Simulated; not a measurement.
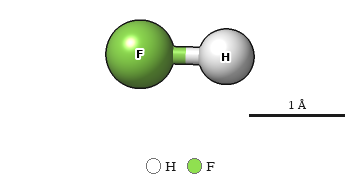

Figure 1. The input geometry (ball-and-stick view, seen at a tilt).

**HF: geometry relaxation**

The run: geometry relaxation of HF. Method and program: RHF-CCSD(T), frozen core/def2-TZVPD.

The input:
```yaml
crystal:
  periodic: [false, false, false]
  atoms:
    - { symbol: H, position_ang: [0.0, 0.0, 0.0] }
    - { symbol: F, position_ang: [0.91, 0.0, 0.0] }
basis:
  gaussian: { orbitals: def2-TZVPD }
hamiltonian:
  xc: hf
output:
  forces: true
correlation:
  method: ccsd_t
relax:
  f_tol: 0.003
  max_steps: 120
```

Hardware: 1 thread of Arm Neoverse V1, 24 GiB of memory available, shared host.

Launch command:
```bash
dft run input.yaml --threads 1 --pin off --max-ram 2560MiB --backend cpu --events-out ev --progress --plain --runs-dir out
```

Output:
```
The last accepted step is kept in [file] (removed where the run ends without a failure and the disk answers)
Engine: dft, aarch64-unknown-linux-gnu
Functional definition: HF
  exchange = exact_x
  correlation = 0
362 factors; integrals over basis functions are off by at most 6.0e-4 eV
mean field evaluation 1: about -2721.9768 eV, gradient 2.5e1 eV
mean field evaluation 2: about -2721.9768 eV, gradient 2.5e1 eV
mean field evaluation 4: about -2722.9068 eV, gradient 1.2e0 eV
mean field evaluation 8: about -2722.9111 eV, gradient 4.9e-5 eV
mean field evaluation 16: about -2722.9106 eV, gradient 3.2e-1 eV
mean field -2722.91108122 eV, -100.0651365795 hartree, gradient 1.2e-6 eV, S^2 0.000000; 0 other end points of the search recorded, 0 dependent functions left out
1 core orbitals not correlated: weight in the atoms' cores, before any rotation towards them, 1.000 or more for the frozen orbitals, at most 0.000 for the correlated occupied ones
reference -2722.91108122 eV, -100.0651365795 hartree; 4, 4 occupied and 44, 44 virtual orbitals, 362 factors
second order -7.34881869 eV of doubles, -0.00000000 eV of singles
cycle   1  -7.26906037 eV  change    8.0e-2 eV  update   4.6e-2
cycle   2  -7.38656571 eV  change   -1.2e-1 eV  update   1.2e-2
cycle   3  -7.41610826 eV  change   -3.0e-2 eV  update   5.5e-3
cycle   4  -7.41203783 eV  change    4.1e-3 eV  update   9.3e-4
cycle   5  -7.41170643 eV  change    3.3e-4 eV  update   3.0e-4
cycle   6  -7.41180455 eV  change   -9.8e-5 eV  update   7.1e-5
cycle   7  -7.41178600 eV  change    1.9e-5 eV  update   2.1e-5
cycle   8  -7.41177726 eV  change    8.7e-6 eV  update   5.6e-6
cycle   9  -7.41177535 eV  change    1.9e-6 eV  update   1.4e-6
perturbative tasks: 0 of 56
perturbative tasks: 32 of 56
perturbative correction -0.17847825 eV, -0.0065589547 hartree
the calculation of the forces begins
relax step   1: F+E_penalty+E_count = -2730.50133483 eV  Δ(F+E_penalty+E_count) = +0.000e0 eV  max|allowed force component| = 8.522e-1 eV/Å  Δτ_max = 0.0000 Å  (43 SCF iters, accepted)
these checks for a lower state are left out or cut short: starts, cluster_reference, orbital_swaps, neighbouring_geometries, increment
362 factors; integrals over basis functions are off by at most 6.4e-4 eV
mean field -2722.90016583 eV, -100.0647354461 hartree, gradient 2.9e-6 eV, S^2 0.000000; 0 other end points of the search recorded, 0 dependent functions left out
1 core orbitals not correlated: weight in the atoms' cores, before any rotation towards them, 1.000 or more for the frozen orbitals, at most 0.000 for the correlated occupied ones
reference -2722.90016583 eV, -100.0647354461 hartree; 4, 4 occupied and 44, 44 virtual orbitals, 362 factors
second order -7.36566685 eV of doubles, -0.00000000 eV of singles
cycle   1  -7.28122327 eV  change    8.4e-2 eV  update   4.6e-2
cycle   2  -7.40060520 eV  change   -1.2e-1 eV  update   1.2e-2
cycle   3  -7.43084530 eV  change   -3.0e-2 eV  update   5.7e-3
cycle   4  -7.42668006 eV  change    4.2e-3 eV  update   9.5e-4
cycle   5  -7.42635083 eV  change    3.3e-4 eV  update   3.1e-4
cycle   6  -7.42645172 eV  change   -1.0e-4 eV  update   7.2e-5
cycle   7  -7.42643323 eV  change    1.8e-5 eV  update   2.1e-5
cycle   8  -7.42642442 eV  change    8.8e-6 eV  update   5.7e-6
cycle   9  -7.42642261 eV  change    1.8e-6 eV  update   1.5e-6
perturbative tasks: 0 of 56
perturbative tasks: 32 of 56
perturbative correction -0.18024556 eV, -0.0066239020 hartree
the calculation of the forces begins
relax step   2: F+E_penalty+E_count = -2730.50683399 eV  Δ(F+E_penalty+E_count) = -5.499e-3 eV  max|allowed force component| = 1.590e-1 eV/Å  Δτ_max = 0.0055 Å  (30 SCF iters, accepted)
these checks for a lower state are left out or cut short: starts, cluster_reference, orbital_swaps, neighbouring_geometries, increment
362 factors; integrals over basis functions are off by at most 6.5e-4 eV
mean field evaluation 32: about -2722.8966 eV, gradient 4.6e-5 eV
mean field -2722.89656080 eV, -100.0646029637 hartree, gradient 1.3e-6 eV, S^2 0.000000; 0 other end points of the search recorded, 0 dependent functions left out
1 core orbitals not correlated: weight in the atoms' cores, before any rotation towards them, 1.000 or more for the frozen orbitals, at most 0.000 for the correlated occupied ones
reference -2722.89656080 eV, -100.0646029637 hartree; 4, 4 occupied and 44, 44 virtual orbitals, 362 factors
second order -7.36957761 eV of doubles, -0.00000000 eV of singles
cycle   1  -7.28403977 eV  change    8.6e-2 eV  update   4.7e-2
cycle   2  -7.40386263 eV  change   -1.2e-1 eV  update   1.2e-2
cycle   3  -7.43426795 eV  change   -3.0e-2 eV  update   5.7e-3
cycle   4  -7.43007967 eV  change    4.2e-3 eV  update   9.6e-4
cycle   5  -7.42975129 eV  change    3.3e-4 eV  update   3.1e-4
cycle   6  -7.42985308 eV  change   -1.0e-4 eV  update   7.2e-5
cycle   7  -7.42983463 eV  change    1.8e-5 eV  update   2.1e-5
cycle   8  -7.42982571 eV  change    8.9e-6 eV  update   5.7e-6
cycle   9  -7.42982382 eV  change    1.9e-6 eV  update   1.5e-6
perturbative tasks: 0 of 56
perturbative tasks: 32 of 56
perturbative correction -0.18065852 eV, -0.0066390783 hartree
the calculation of the forces begins
relax step   3: F+E_penalty+E_count = -2730.50704314 eV  Δ(F+E_penalty+E_count) = -2.092e-4 eV  max|allowed force component| = 5.453e-3 eV/Å  Δτ_max = 0.0013 Å  (28 SCF iters, accepted)
these checks for a lower state are left out or cut short: starts, cluster_reference, orbital_swaps, neighbouring_geometries, increment
362 factors; integrals over basis functions are off by at most 6.5e-4 eV
mean field -2722.89642513 eV, -100.0645979781 hartree, gradient 5.7e-7 eV, S^2 0.000000; 0 other end points of the search recorded, 0 dependent functions left out
1 core orbitals not correlated: weight in the atoms' cores, before any rotation towards them, 1.000 or more for the frozen orbitals, at most 0.000 for the correlated occupied ones
reference -2722.89642513 eV, -100.0645979781 hartree; 4, 4 occupied and 44, 44 virtual orbitals, 362 factors
second order -7.36971692 eV of doubles, -0.00000000 eV of singles
cycle   1  -7.28413990 eV  change    8.6e-2 eV  update   4.7e-2
cycle   2  -7.40397867 eV  change   -1.2e-1 eV  update   1.2e-2
cycle   3  -7.43438990 eV  change   -3.0e-2 eV  update   5.7e-3
cycle   4  -7.43020085 eV  change    4.2e-3 eV  update   9.6e-4
cycle   5  -7.42987242 eV  change    3.3e-4 eV  update   3.1e-4
cycle   6  -7.42997438 eV  change   -1.0e-4 eV  update   7.2e-5
cycle   7  -7.42995574 eV  change    1.9e-5 eV  update   2.1e-5
cycle   8  -7.42994695 eV  change    8.8e-6 eV  update   5.7e-6
cycle   9  -7.42994514 eV  change    1.8e-6 eV  update   1.5e-6
perturbative tasks: 0 of 56
perturbative tasks: 32 of 56
perturbative correction -0.18067327 eV, -0.0066396203 hartree
the calculation of the forces begins
relax step   4: F+E_penalty+E_count = -2730.50704355 eV  Δ(F+E_penalty+E_count) = -4.038e-7 eV  max|allowed force component| = 3.538e-5 eV/Å  Δτ_max = 0.0000 Å  (22 SCF iters, accepted)
362 factors; integrals over basis functions are off by at most 6.5e-4 eV
mean field -2722.89642513 eV, -100.0645979781 hartree, gradient 5.7e-7 eV, S^2 0.000000; 1 other end points of the search recorded, 0 dependent functions left out
mean field evaluation 64: about -2722.8964 eV, gradient 2.9e-3 eV
1 core orbitals not correlated: weight in the atoms' cores, before any rotation towards them, 1.000 or more for the frozen orbitals, at most 0.000 for the correlated occupied ones
reference -2722.89642513 eV, -100.0645979781 hartree; 4, 4 occupied and 44, 44 virtual orbitals, 362 factors
second order -7.36971692 eV of doubles, -0.00000000 eV of singles
cycle   1  -7.28413990 eV  change    8.6e-2 eV  update   4.7e-2
cycle   2  -7.40397867 eV  change   -1.2e-1 eV  update   1.2e-2
cycle   3  -7.43438990 eV  change   -3.0e-2 eV  update   5.7e-3
cycle   4  -7.43020085 eV  change    4.2e-3 eV  update   9.6e-4
cycle   5  -7.42987242 eV  change    3.3e-4 eV  update   3.1e-4
cycle   6  -7.42997438 eV  change   -1.0e-4 eV  update   7.2e-5
cycle   7  -7.42995574 eV  change    1.9e-5 eV  update   2.1e-5
cycle   8  -7.42994695 eV  change    8.8e-6 eV  update   5.7e-6
cycle   9  -7.42994514 eV  change    1.8e-6 eV  update   1.5e-6
```

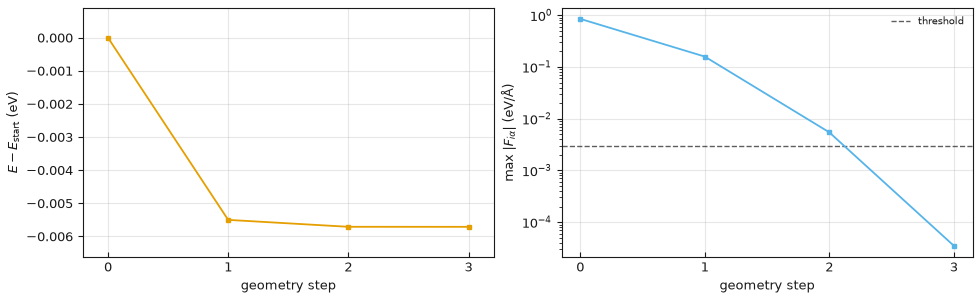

Figure 2. Progress of the relaxation, step by step (the first geometry is step 0 here and step 1 in the log). Over 3 geometry steps the energy falls by 0.006 eV. The largest force component goes from 0.85 to under 0.0001 eV/Å. The largest moves after the best rigid fit, 0.007 Å, are those of H1 and F2. By element the largest moves are H 0.007 Å, F 0.007 Å. Among the contacts that change: H1–F2 0.910 → 0.924 Å. (Atoms are counted from 1 in the order of the input.)

```
perturbative tasks: 0 of 56
perturbative tasks: 32 of 56
perturbative correction -0.18067327 eV, -0.0066396203 hartree
the calculation of the forces begins
Total energy: -2730.50704355 eV, -100.3442830462 hartree
Atom 0 at    -0.006809     0.000000     0.000000 Å, force    -0.000035    -0.000000    -0.000000 eV/Å
Atom 1 at     0.916809    -0.000000    -0.000000 Å, force     0.000035    -0.000000     0.000000 eV/Å
Dipole moment:    -0.375241    -0.000000     0.000000 e Å
```

Trajectory as extended XYZ (Å, eV, eV/Å), 4 frames, from step=1 to step=4:
```
2
Properties=species:S:1:pos:R:3:forces:R:3 step=1 energy=-2730.50133
H     0.0000    0.0000    0.0000   -0.8522   0.0000   0.0000
F     0.9100    0.0000    0.0000    0.8522   0.0000   0.0000
2
Properties=species:S:1:pos:R:3:forces:R:3 step=2 energy=-2730.50683
H    -0.0055    0.0000    0.0000   -0.1590   0.0000   0.0000
F     0.9155    0.0000    0.0000    0.1590   0.0000   0.0000
2
Properties=species:S:1:pos:R:3:forces:R:3 step=3 energy=-2730.50704
H    -0.0068    0.0000    0.0000   -0.0055   0.0000   0.0000
F     0.9168    0.0000    0.0000    0.0055   0.0000   0.0000
2
Properties=species:S:1:pos:R:3:forces:R:3 step=4 energy=-2730.50704
H    -0.0068    0.0000    0.0000    0.0000   0.0000   0.0000
F     0.9168    0.0000    0.0000    0.0000   0.0000   0.0000
```

Results in brief:

| quantity | value |
| --- | --- |
| outcome | converged |
| total energy | −2730.5070 eV |
| mean-field energy | −2722.8964 eV |
| T1 diagnostic | 0.010 |
| largest force (length of the vector) at the end | under 0.001 eV/Å |
| wall time | 4.8 s |
| peak memory | 0.12 GiB |
